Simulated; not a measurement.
# Single-point calculation of C$_{2}$H$_{3}$BF$_{2}$

System: C$_{2}$H$_{3}$BF$_{2}$, multiplicity 2.
Method: UKS rPW86-PBE/cc-pVTZ.

The geometry comes from this level: PBE0-D4/def2-TZVP.

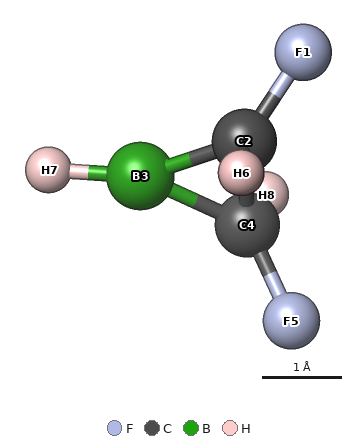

Fig. 1: The input geometry (ball-and-stick view, seen at a tilt; atoms are numbered from 1 in the order of the input).

**Input file**
```yaml
crystal:
  periodic: [false, false, false]
  atoms:
    - {symbol: F, position_ang: [-1.133301, -0.415030, 1.583024]}
    - {symbol: C, position_ang: [-0.211338, 0.132561, 0.740796]}
    - {symbol: B, position_ang: [0.981289, -0.436523, -0.060362]}
    - {symbol: C, position_ang: [-0.309179, 0.093854, -0.724814]}
    - {symbol: F, position_ang: [-0.597995, 1.177512, -1.500365]}
    - {symbol: H, position_ang: [0.135592, 1.111770, 1.104425]}
    - {symbol: H, position_ang: [2.060991, -0.914735, -0.119832]}
    - {symbol: H, position_ang: [-0.833960, -0.806609, -1.078673]}
basis:
  gaussian: {orbitals: cc-pVTZ, point_charges: [{charge: -1.00, position_ang: [5.444, -0.293, -0.766]}]}
magnetization: {spin_polarized: true, initial_magnetization: 1}
hamiltonian: {xc: {name: rPW86-PBE}}
output: {forces: true}
```

Run as:
```bash
dft run in.yaml --threads 2 --pin off --events-out ev --progress --plain --max-ram 4352MiB
```

**The program's output**
```
Error: a molecule whose nuclei and cores have a total charge of 38 cannot have a net charge of 0 together with 1 unpaired electrons
```

**What the run reported**

```json
{"quantity": "outcome", "value": "refused by the program"}
{"quantity": "hardware", "value": "2 threads of Intel Xeon @ 2.90GHz, 15 GiB of memory available, shared host"}
```

**What went wrong**

This input holds a deliberate fault: the charge and multiplicity don't fit the number of electrons. The program refused the input: “a molecule whose nuclei and cores have a total charge of 38 cannot have a net charge of 0 together with 1 unpaired electrons”

Timing: the run behind this (8 atoms in its input) lasted 0.05 s of wall time on 2 threads of Intel Xeon Platinum 8375C. The machine was shared, and the program was a development build.
